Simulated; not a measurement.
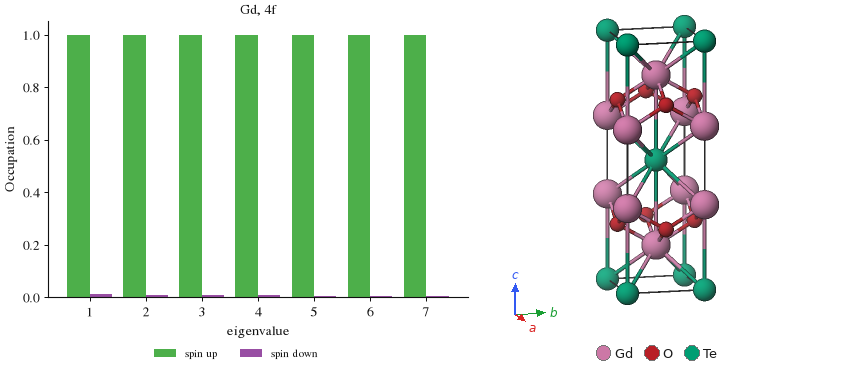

Eigenvalues of the local occupation matrix of the f shell (Löwdin-orthogonalised atomic projectors). The structure is drawn too.

Calculation on Gd₂TeO₂, space group I4/mmm, 5 atoms in the cell.

Computed with an electronic-structure code: DFT PBEsol+U, scalar-relativistic, plane waves, PAW, Ueff = 6 eV on Gd f, spin-polarised, 6×6×6 k mesh, 420 eV cutoff.

Question: How many states of the shell are filled, counting eigenvalues over 0.6?

Answer: Counting eigenvalues over 0.6 as filled, Gd has 7 filled f states (f⁷), 7 up and 0 down; the eigenvalues sum to 7.0.

The run may have settled in a state above the lowest, so this need not be the ground state. The atoms aren't at rest in this cell (largest force 0.9 eV/Å), so the relaxed material can differ. The k mesh is coarse for this system. Spin-orbit coupling is left out, which matters for Gd. Open shells can settle in several states, and this one need not be the lowest.

Time and hardware: the PBEsol+U single point behind this (5 atoms in its input) took 5.8 s (wall time) on 8 threads of Arm Neoverse V1, with a peak memory of 0.83 GiB. The host was shared with other jobs. The program was a development build.
